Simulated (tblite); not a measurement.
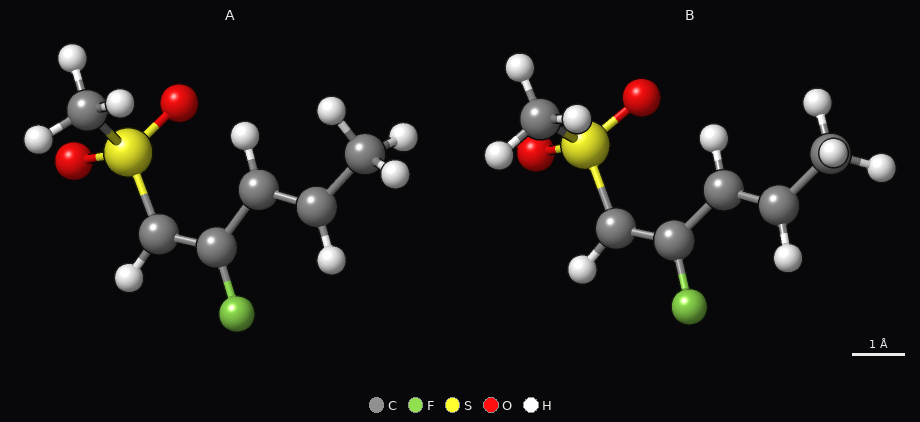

Two geometries of C6H9FO2S, drawn at one scale. One is the start of a relaxation, the other its converged end. A ball-and-stick model, seen at a tilt.

Level of theory: tblite 0.8.0, GFN2-xTB geometry optimisation, gas phase. 

Which of the two is the end point?

Answer. Structure B is the relaxed one. The energy falls by 0.998 eV in 89 geometry steps. The largest move after the best rigid fit is that of an H atom, 0.91 Å. Largest moves by element: H 0.91 Å, O 0.25 Å, F 0.22 Å, C 0.21 Å, S 0.21 Å. Some distances before and after: O–S 1.520 → 1.434 Å, C–S 1.728 → 1.781 Å, O–S 1.488 → 1.438 Å, C–H 1.128 → 1.083 Å. Among the angles between lasting bonds that change: C–S–C 115.4° → 102.5°, O–S–O 105.2° → 117.9°, C–C–H 124.1° → 114.6°. Groups turn about C–C by about 35°.
